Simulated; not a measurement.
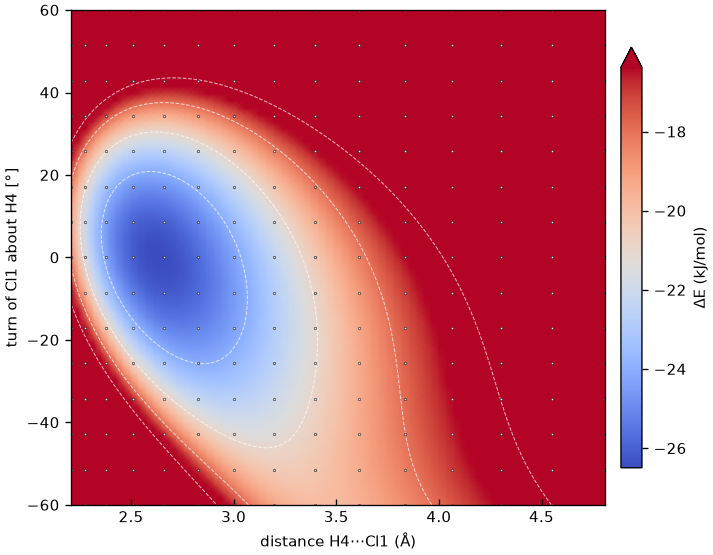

The pair Cl···H₃N, charge −1. The turn is about an axis along (−0.90, −0.42, −0.05) in the frame of the relaxed pair, normal to the line between the partners. The first coordinate is: distance H4···Cl1; the second: turn of Cl1 about H4. The grid has 15 × 15 points. Energies: kJ/mol, counted from the ion and the molecule far apart, frozen as in the relaxed pair, each in its own basis (no counterpoise correction). The calculation used RHF/def2-TZVPD.

In the figure: a smooth colour map with a few white contour lines, dots at the grid points, one colour for all values above the top of the scale. Between grid points the surface is interpolated.

Where is the minimum, and how stiff is the well along each coordinate?

The interpolated minimum is at distance H4···Cl1 ≈ 2.631 Å, turn of Cl1 about H4 ≈ 0.1°. The curvatures there are about 0.52 eV/Å² and 0.38 eV/rad², with a cross term of about 0.14 eV/(Å·rad). Round the minimum the valley is somewhat tilted: raising distance H4···Cl1 shifts the best value of turn of Cl1 about H4 downwards (coupling k₁₂/√(k₁₁k₂₂) about 0.3). (1 eV is 96.5 kJ/mol.)

Time and hardware: the run behind this (5 atoms in its input) took 5.6 min on one thread of Arm Neoverse N1. Command: `dft run input.yaml --threads 1 --pin off --max-ram 2560MiB --backend cpu --events-out ev --progress --plain --runs-dir out`. The host was shared, and the program was a development build.
